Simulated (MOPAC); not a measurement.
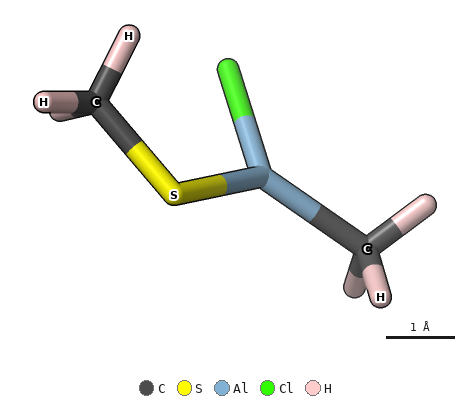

Fig. 1: The structure (stick view, seen at a tilt). Sticks mark near contacts.

C2H6AlClS: frequency calculation (part 1 of 3)

- system: C2H6AlClS, SMILES C[S][Al]([CH3])[Cl]
- method: PM6-D3, closed shell, dispersion D3 (MOPAC 23.2.5)

The geometry was optimised with PM6-D3.

Input (mol.mop):
```
PM6-D3 FORCE THERMO AUX(PRECISION=6) THREADS=1
C2H6AlClS

C     -1.542758 1     1.604052 1     0.821349 1
S     -1.537292 1     0.128727 1    -0.247627 1
Al     0.557060 1    -0.328133 1    -0.124282 1
C      1.437942 1    -1.798729 1    -1.003285 1
Cl     1.712170 1     0.961276 1     1.063094 1
H     -1.217422 1     1.380416 1     1.845507 1
H     -0.907416 1     2.408416 1     0.428833 1
H     -2.573924 1     1.977641 1     0.866641 1
H      2.009388 1    -2.376830 1    -0.269593 1
H      2.133541 1    -1.412304 1    -1.755662 1
H      0.705994 1    -2.449539 1    -1.489473 1
```

Command:
```bash
mopac mol.mop
```

What the program printed:
```
MOPAC v23.2.5
PM6-D3 CALCULATION RESULTS

 *  PM6-D3     - CORRECT DISPERSION USING D3 METHOD
 *  FORCE      - FORCE CALCULATION SPECIFIED
 *  THREADS=1  - MULTI-THREADING NOT USED
 *  AUX        - OUTPUT AUXILIARY INFORMATION
 *  THERMO     - THERMODYNAMIC QUANTITIES TO BE CALCULATED
PM6-D3 FORCE THERMO AUX(PRECISION=6) THREADS=1
 C2H6AlClS

   ATOM   CHEMICAL          X               Y               Z
  NUMBER   SYMBOL      (ANGSTROMS)     (ANGSTROMS)     (ANGSTROMS)

     1       C         -1.54275800  *   1.60405200  *   0.82134900  *
     2       S         -1.53729200  *   0.12872700  *  -0.24762700  *
     3      Al          0.55706000  *  -0.32813300  *  -0.12428200  *
     4       C          1.43794200  *  -1.79872900  *  -1.00328500  *
     5      Cl          1.71217000  *   0.96127600  *   1.06309400  *
     6       H         -1.21742200  *   1.38041600  *   1.84550700  *
     7       H         -0.90741600  *   2.40841600  *   0.42883300  *
     8       H         -2.57392400  *   1.97764100  *   0.86664100  *
     9       H          2.00938800  *  -2.37683000  *  -0.26959300  *
    10       H          2.13354100  *  -1.41230400  *  -1.75566200  *
    11       H          0.70599400  *  -2.44953900  *  -1.48947300  *

          CARTESIAN COORDINATES

    NO.       ATOM           X           Y           Z

     1         C         -1.5428      1.6041      0.8213
     2         S         -1.5373      0.1287     -0.2476
     3        Al          0.5571     -0.3281     -0.1243
     4         C          1.4379     -1.7987     -1.0033
     5        Cl          1.7122      0.9613      1.0631
     6         H         -1.2174      1.3804      1.8455
     7         H         -0.9074      2.4084      0.4288
     8         H         -2.5739      1.9776      0.8666
     9         H          2.0094     -2.3768     -0.2696
    10         H          2.1335     -1.4123     -1.7557
    11         H          0.7060     -2.4495     -1.4895

           Empirical Formula: C2 H6 S Al Cl  =    11 atoms

      MOLECULAR POINT GROUP   :   C1

      RHF CALCULATION, NO. OF DOUBLY OCCUPIED LEVELS = 15

          HEAT OF FORMATION =     -83.422171 KCALS/MOLE

          CARTESIAN COORDINATE DERIVATIVES

   NUMBER  ATOM         X            Y            Z

     1       C      0.019965     0.005991     0.000528
     2       S     -0.006440    -0.003306    -0.001595
     3      Al      0.002671     0.003537    -0.000566
     4       C      0.000673     0.000550     0.000490
     5      Cl     -0.002238    -0.002339     0.002997
     6       H     -0.003071     0.012110     0.019629
     7       H     -0.005242     0.006635    -0.014492
     8       H     -0.004674    -0.020791    -0.007486
     9       H      0.000548     0.002344    -0.001292
    10       H     -0.000695    -0.012197    -0.000422
    11       H     -0.001498     0.007466     0.002210

 DIPOLE           X         Y         Z       TOTAL
 POINT-CHG.     1.259    -0.012    -0.006     1.259
 HYBRID        -0.482    -0.272    -0.005     0.553
 SUM            0.778    -0.284    -0.011     0.828

          GRADIENT NORM =   0.04564

          TIME FOR SCF CALCULATION =    0.01

          TIME FOR DERIVATIVES     =    0.00

          MOLECULAR WEIGHT =  124.56

          ROTATIONAL CONSTANTS IN CM(-1)

          A =    0.09200506   B =    0.06287869   C =    0.03788580

           PRINCIPAL MOMENTS OF INERTIA IN UNITS OF 10**(-40)*GRAM-CM**2

          A =      304.2523   B =      445.1866   C =      738.8720

          ORIENTATION OF MOLECULE IN FORCE CALCULATION

    NO.       ATOM         X         Y         Z

     1          C      -1.5013   -1.7684    0.0001
     2          S       0.3206   -1.7684    0.0001
     3         Al       0.6245    0.3572    0.0001
     4          C       2.3337    1.2459   -0.0027
     5         Cl      -1.1128    1.5355    0.0011
     6          H      -1.9201   -1.2804    0.8896
     7          H      -1.9204   -1.2781   -0.8880
     8          H      -1.8335   -2.8146   -0.0013
     9          H       2.3731    1.9701    0.8176
    10          H       2.4643    1.7859   -0.9464
    11          H       3.1438    0.5205    0.1128

    FIRST DERIVATIVES WILL BE USED IN THE CALCULATION OF SECOND DERIVATIVES

          ESTIMATED TIME TO COMPLETE CALCULATION =        1.03 SECONDS

    FOR POINT-GROUP C1   THERE ARE   1 UNIQUE SYMMETRY FUNCTIONS.

 STEP:   1 TIME =     0.01 SECS, INTEGRAL =      0.01 TIME LEFT: 172799.97
 STEP:   2 TIME =     0.01 SECS, INTEGRAL =      0.02 TIME LEFT: 172799.96
 STEP:   3 TIME =     0.02 SECS, INTEGRAL =      0.04 TIME LEFT: 172799.94
 STEP:   4 TIME =     0.01 SECS, INTEGRAL =      0.05 TIME LEFT: 172799.93
 STEP:   5 TIME =     0.01 SECS, INTEGRAL =      0.07 TIME LEFT: 172799.92
 STEP:   6 TIME =     0.02 SECS, INTEGRAL =      0.08 TIME LEFT: 172799.90
 STEP:   7 TIME =     0.01 SECS, INTEGRAL =      0.09 TIME LEFT: 172799.89
 STEP:   8 TIME =     0.01 SECS, INTEGRAL =      0.11 TIME LEFT: 172799.88
 STEP:   9 TIME =     0.02 SECS, INTEGRAL =      0.12 TIME LEFT: 172799.86
 STEP:  10 TIME =     0.01 SECS, INTEGRAL =      0.13 TIME LEFT: 172799.85
 STEP:  11 TIME =     0.01 SECS, INTEGRAL =      0.14 TIME LEFT: 172799.84
 STEP:  12 TIME =     0.01 SECS, INTEGRAL =      0.16 TIME LEFT: 172799.83
 STEP:  13 TIME =     0.01 SECS, INTEGRAL =      0.17 TIME LEFT: 172799.82
 STEP:  14 TIME =     0.01 SECS, INTEGRAL =      0.18 TIME LEFT: 172799.80
 STEP:  15 TIME =     0.01 SECS, INTEGRAL =      0.19 TIME LEFT: 172799.80
 STEP:  16 TIME =     0.01 SECS, INTEGRAL =      0.20 TIME LEFT: 172799.79
 STEP:  17 TIME =     0.01 SECS, INTEGRAL =      0.21 TIME LEFT: 172799.77
 STEP:  18 TIME =     0.01 SECS, INTEGRAL =      0.22 TIME LEFT: 172799.76
 STEP:  19 TIME =     0.01 SECS, INTEGRAL =      0.23 TIME LEFT: 172799.75
 STEP:  20 TIME =     0.01 SECS, INTEGRAL =      0.24 TIME LEFT: 172799.74
 STEP:  21 TIME =     0.01 SECS, INTEGRAL =      0.25 TIME LEFT: 172799.73
 STEP:  22 TIME =     0.01 SECS, INTEGRAL =      0.27 TIME LEFT: 172799.72
 STEP:  23 TIME =     0.01 SECS, INTEGRAL =      0.28 TIME LEFT: 172799.71
 STEP:  24 TIME =     0.01 SECS, INTEGRAL =      0.29 TIME LEFT: 172799.70
 STEP:  25 TIME =     0.01 SECS, INTEGRAL =      0.30 TIME LEFT: 172799.68
 STEP:  26 TIME =     0.01 SECS, INTEGRAL =      0.31 TIME LEFT: 172799.68
 STEP:  27 TIME =     0.01 SECS, INTEGRAL =      0.32 TIME LEFT: 172799.66
 STEP:  28 TIME =     0.01 SECS, INTEGRAL =      0.33 TIME LEFT: 172799.65
 STEP:  29 TIME =     0.01 SECS, INTEGRAL =      0.34 TIME LEFT: 172799.64
 STEP:  30 TIME =     0.01 SECS, INTEGRAL =      0.35 TIME LEFT: 172799.63
 STEP:  31 TIME =     0.01 SECS, INTEGRAL =      0.36 TIME LEFT: 172799.62
 STEP:  32 TIME =     0.01 SECS, INTEGRAL =      0.37 TIME LEFT: 172799.61
 STEP:  33 TIME =     0.01 SECS, INTEGRAL =      0.38 TIME LEFT: 172799.60

(To convert to Hartree/Bohr^2, multiply by (10^(-21) x N x a0^2)/(4.184 x 627.51) =  0.0642)

           FORCE MATRIX IN MILLIDYNES/ANGSTROM

                  C  1       S  2      Al  3       C  4      Cl  5       H  6
 ------------------------------------------------------------------------------
     C    1   9.497327
     S    2   2.244764   5.646706
    Al    3   0.166895   3.355425   8.616582
     C    4   0.057213   0.202694   3.591055  10.602709
    Cl    5   0.063035   0.422594   3.288328   0.272018   3.825182
     H    6   3.506852   0.554625   0.110576   0.014529   0.026470   4.166892
     H    7   3.507078   0.554014   0.110920   0.014488   0.026489   0.435686
     H    8   3.508680   0.558854   0.040322   0.009244   0.011899   0.433950
     H    9   0.007834   0.028867   0.558385   3.556732   0.029487   0.002005
     H   10   0.007624   0.026720   0.559733   3.553493   0.028089   0.001482
     H   11   0.008854   0.021713   0.535040   3.572471   0.053160   0.002277

                  H  7       H  8       H  9       H 10       H 11
 ------------------------------------------------------------------
     H    7   4.167037
     H    8   0.433981   4.168858
     H    9   0.001532   0.001585   4.246105
     H   10   0.001816   0.001358   0.443827   4.243611
     H   11   0.002275   0.001609   0.436923   0.438741   4.260283

          HEAT OF FORMATION =     -83.422171 KCALS/MOLE

          ZERO POINT ENERGY      44.975 KCAL/MOL

           NORMAL COORDINATE ANALYSIS (Total motion = 1 Angstrom)

   Root No.       1         2         3         4         5         6         7         8

                 1 A       2 A       3 A       4 A       5 A       6 A       7 A       8 A

                  21.7      62.5     115.3     130.1     157.4     211.3     245.4     529.8

           1    0.0004   -0.0001    0.0245    0.0002   -0.0166    0.0002    0.0495    0.0132
           2   -0.0005    0.0001   -0.1194   -0.0002   -0.0190    0.0007    0.1087    0.0164
           3    0.0014    0.1094    0.0001    0.0140    0.0001    0.0059    0.0000    0.0000
           4    0.0004   -0.0001    0.0210    0.0002   -0.0159    0.0002    0.0543    0.0092
           5    0.0003   -0.0000   -0.0041    0.0004   -0.0422   -0.0004   -0.0409    0.1097
           6   -0.0089   -0.0526    0.0000   -0.0126   -0.0002   -0.0468    0.0002    0.0000
           7   -0.0005    0.0001   -0.0444   -0.0002    0.0050   -0.0001   -0.0476   -0.0709
           8    0.0005   -0.0001    0.0060    0.0005   -0.0462   -0.0004   -0.0298   -0.0253
           9   -0.0001   -0.0049    0.0002   -0.0112   -0.0007    0.1432   -0.0006   -0.0001
          10    0.0005    0.0001   -0.0112    0.0007   -0.0782   -0.0008   -0.0455   -0.1114
          11   -0.0013    0.0003   -0.0547   -0.0012    0.1135    0.0002   -0.0400   -0.0558
          12    0.0006    0.0653   -0.0000    0.0200    0.0006   -0.0688    0.0004    0.0004
          13   -0.0005    0.0000    0.0083   -0.0005    0.0528    0.0002   -0.0138    0.0873
          14    0.0003   -0.0001    0.0763   -0.0000    0.0293    0.0002    0.0281   -0.0601
          15    0.0075   -0.0269   -0.0002    0.0044    0.0004   -0.0358    0.0001   -0.0000
          16    0.0054    0.0828   -0.0051   -0.0107   -0.0118    0.0104    0.0857   -0.0312
          17   -0.0066   -0.0658   -0.1483    0.2412   -0.0089    0.0597    0.1393   -0.0239
          18    0.0070    0.1839    0.0014   -0.1229   -0.0029   -0.0223    0.0017    0.0008
          19   -0.0050   -0.0826   -0.0057    0.0109   -0.0111   -0.0094    0.0855   -0.0315
          20    0.0051    0.0659   -0.1449   -0.2412   -0.0196   -0.0576    0.1401   -0.0240
          21    0.0070    0.1840    0.0009   -0.1234   -0.0030   -0.0225   -0.0011   -0.0007
          22    0.0009   -0.0003    0.0920    0.0006   -0.0288   -0.0005   -0.0529    0.1062
          23   -0.0007    0.0002   -0.1414   -0.0007   -0.0153    0.0009    0.1421   -0.0154
          24   -0.0036    0.0623   -0.0019    0.3040    0.0065    0.0856   -0.0004    0.0001
          25   -0.1152   -0.0229    0.0195   -0.0122   -0.1697    0.1054   -0.0386   -0.1140
          26    0.2242   -0.0240   -0.0601   -0.0078    0.1261    0.0531   -0.0414   -0.0547
          27   -0.1932    0.0880    0.0026    0.0267   -0.0043   -0.1237    0.0008    0.0017
          28    0.1369    0.0260    0.0081    0.0177   -0.1410   -0.1236   -0.0404   -0.1145
          29   -0.2632    0.0283   -0.0570    0.0060    0.1278   -0.0604   -0.0404   -0.0556
          30   -0.1303    0.0851    0.0018    0.0268   -0.0009   -0.1237    0.0013   -0.0018
          31   -0.0169   -0.0030   -0.0398   -0.0022    0.0058    0.0145   -0.0525   -0.1097
          32    0.0284   -0.0029   -0.0876   -0.0032    0.2120    0.0081   -0.0481   -0.0553
          33    0.3115    0.0668   -0.0047    0.0283    0.0078   -0.1296   -0.0004    0.0002

   Root No.       9        10        11        12        13        14        15        16

                 9 A      10 A      11 A      12 A      13 A      14 A      15 A      16 A

                 671.7     751.5     905.4     931.3     935.4     939.4     961.2    1238.1

           1   -0.0409    0.2845    0.0000   -0.0034    0.0000    0.0004   -0.0112    0.0113
           2   -0.0096    0.0171    0.0005    0.0290   -0.0001    0.0105    0.0486   -0.0358
           3   -0.0000   -0.0000    0.0064    0.0008   -0.0635   -0.0001   -0.0007   -0.0001
           4    0.0070   -0.1220    0.0001    0.0018   -0.0000    0.0016    0.0020    0.0011
           5   -0.0818   -0.0184    0.0003   -0.0001    0.0003   -0.0008   -0.0203   -0.0011
           6    0.0000    0.0000   -0.0025   -0.0001    0.0111    0.0000    0.0001    0.0000
           7   -0.0754   -0.0104   -0.0025   -0.0353   -0.0010   -0.0483    0.0244   -0.0014
           8    0.1435    0.0215   -0.0012   -0.0310   -0.0009    0.0011    0.0247    0.0010
           9    0.0000    0.0000    0.0189   -0.0004    0.0033   -0.0004    0.0002    0.0000
          10   -0.0017   -0.0015    0.0033    0.0464    0.0013    0.0856   -0.0338   -0.0033
          11    0.0336    0.0053    0.0014    0.0579    0.0014   -0.0227   -0.0296    0.0072
          12    0.0001   -0.0000   -0.0626    0.0014   -0.0063    0.0015   -0.0006   -0.0000
          13    0.0652    0.0079    0.0003    0.0024    0.0001    0.0047   -0.0018    0.0005
          14   -0.0434   -0.0062   -0.0002   -0.0011   -0.0000   -0.0048    0.0011   -0.0002
          15   -0.0001    0.0000   -0.0011    0.0000   -0.0002    0.0000   -0.0000   -0.0000
          16    0.0282    0.1538   -0.0353   -0.0903    0.3260   -0.0227   -0.1381   -0.1214
          17    0.0279   -0.0234   -0.0017   -0.0525    0.0088   -0.0186   -0.0881    0.2423
          18    0.0073   -0.0131   -0.0119   -0.0012    0.1090    0.0027    0.0021   -0.2005
          19    0.0279    0.1537    0.0324   -0.0824   -0.3243   -0.0236   -0.1456   -0.1217
          20    0.0283   -0.0241    0.0000   -0.0521   -0.0086   -0.0187   -0.0881    0.2419
          21   -0.0070    0.0128   -0.0119   -0.0014    0.1087   -0.0025    0.0004    0.2014
          22   -0.1447    0.1901    0.0026    0.1824   -0.0012    0.0454    0.3265    0.0837
          23    0.0300    0.0180   -0.0004   -0.0411    0.0001   -0.0071   -0.0776   -0.0406
          24   -0.0000    0.0000   -0.0151   -0.0018    0.1489    0.0002    0.0018   -0.0001
          25    0.1243    0.0155   -0.2762    0.1982   -0.0235   -0.1646   -0.0910    0.0055
          26    0.0167    0.0035   -0.1400    0.0395   -0.0127    0.0132   -0.0223   -0.0514
          27    0.0019    0.0002    0.1054   -0.0105    0.0098   -0.0070    0.0062    0.0480
          28    0.0929    0.0116    0.3245    0.1484    0.0357   -0.1161   -0.0722    0.0196
          29    0.0013    0.0016    0.1661    0.0182    0.0166    0.0383   -0.0150   -0.0654
          30   -0.0009   -0.0000    0.1068    0.0066    0.0104    0.0032   -0.0049   -0.0364
          31   -0.1160   -0.0169   -0.0341   -0.0680   -0.0046    0.3347    0.0014    0.0207
          32   -0.1029   -0.0131   -0.0172   -0.0790   -0.0033    0.3020    0.0103    0.0264
          33   -0.0014   -0.0000    0.1076   -0.0034    0.0093   -0.0041    0.0017   -0.0111

   Root No.      17        18        19        20        21        22        23        24

                17 A      18 A      19 A      20 A      21 A      22 A      23 A      24 A

                1239.6    1244.9    1246.2    1293.8    1305.9    2673.8    2677.0    2704.1

           1    0.0026    0.0001    0.0001   -0.0423    0.0045    0.0000    0.0032    0.0000
           2   -0.0080    0.0000    0.0001   -0.0103    0.0017   -0.0005   -0.0499   -0.0000
           3    0.0001   -0.0328   -0.0052   -0.0000    0.0000   -0.0559    0.0005   -0.0005
           4    0.0003    0.0000    0.0000   -0.0070    0.0008    0.0000   -0.0001   -0.0000
           5   -0.0003    0.0000   -0.0000   -0.0001   -0.0004   -0.0000   -0.0007   -0.0000
           6   -0.0000   -0.0009   -0.0002   -0.0000    0.0000   -0.0007    0.0000   -0.0000
           7   -0.0009   -0.0000    0.0002   -0.0018    0.0037   -0.0000    0.0001    0.0000
           8    0.0001   -0.0000    0.0001   -0.0010    0.0019    0.0000    0.0002   -0.0000
           9   -0.0000   -0.0004   -0.0005   -0.0000   -0.0000    0.0001   -0.0000   -0.0008
          10    0.0142   -0.0001    0.0010   -0.0054   -0.0639   -0.0000   -0.0001    0.0009
          11   -0.0347   -0.0002    0.0006   -0.0027   -0.0308    0.0000    0.0001   -0.0020
          12   -0.0000    0.0057   -0.0383   -0.0002   -0.0007    0.0004   -0.0000   -0.0542
          13    0.0003    0.0000   -0.0000    0.0000   -0.0003    0.0000    0.0001    0.0000
          14   -0.0003   -0.0000    0.0000    0.0001    0.0002    0.0000   -0.0000   -0.0000
          15    0.0000    0.0000    0.0000    0.0000    0.0000   -0.0001    0.0000   -0.0000
          16   -0.0269   -0.1266   -0.0190    0.2467   -0.0270   -0.1849   -0.0938   -0.0015
          17    0.0546   -0.2010   -0.0316    0.1201   -0.0176    0.2110    0.0837    0.0017
          18   -0.0451    0.0360    0.0059    0.0588   -0.0040    0.3604    0.1999    0.0030
          19   -0.0280    0.1256    0.0182    0.2478   -0.0271    0.1825   -0.0976    0.0015
          20    0.0532    0.2010    0.0304    0.1213   -0.0178   -0.2095    0.0884   -0.0017
          21    0.0451    0.0370    0.0057   -0.0586    0.0040    0.3542   -0.2068    0.0030
          22    0.0177   -0.0006   -0.0007    0.2686   -0.0307    0.0018    0.1540    0.0000
          23   -0.0087   -0.0003    0.0002   -0.0987    0.0117    0.0052    0.4380    0.0000
          24   -0.0012    0.3560    0.0551    0.0004   -0.0002   -0.0273    0.0009   -0.0002
          25   -0.0133   -0.0275    0.1838    0.0291    0.2574   -0.0003   -0.0002    0.0252
          26    0.2270    0.0213   -0.1375    0.0049    0.0378   -0.0026   -0.0001    0.2956
          27   -0.2141   -0.0148    0.0935   -0.0078   -0.0695   -0.0025   -0.0002    0.3041
          28   -0.0763    0.0277   -0.1860    0.0266    0.2421    0.0007   -0.0002   -0.0669
          29    0.2917   -0.0113    0.0824    0.0076    0.0575    0.0022    0.0001   -0.2439
          30    0.1646    0.0003    0.0020    0.0097    0.0864   -0.0033    0.0000    0.3897
          31   -0.0686    0.0019   -0.0139    0.0205    0.1777   -0.0003    0.0022    0.0310
          32   -0.0929   -0.0072    0.0467    0.0253    0.2268    0.0003   -0.0018   -0.0272
          33    0.0503   -0.0557    0.3729   -0.0000   -0.0080    0.0003    0.0003   -0.0232

   Root No.      25        26        27

                25 A      26 A      27 A

                2710.3    2768.0    2789.5
```

Run time: the MOPAC run behind this (11 atoms in its input) took 0.42 s on one thread of Intel Xeon Platinum 8375C (Ice Lake). The host was shared with other jobs.
